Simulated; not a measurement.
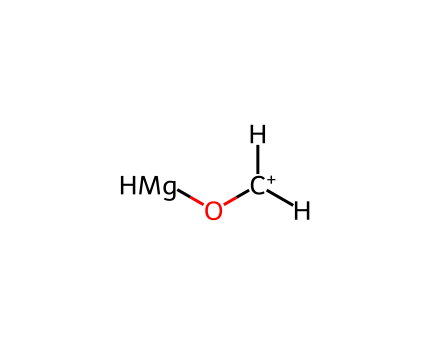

Source: calculation with the program.

A structural formula. Charge +1, singlet.

Transcribe the drawing into SMILES.

Answer. [CH2+][O][MgH]

What is the molecular formula?

Answer. CH3MgO, charge +1.

The PBE0-D4/def2-TZVP relaxation behind this (6 atoms in its input) took 13 s of wall time on 2 threads of Arm Neoverse V2. The host was shared with other jobs. The program was a development build.
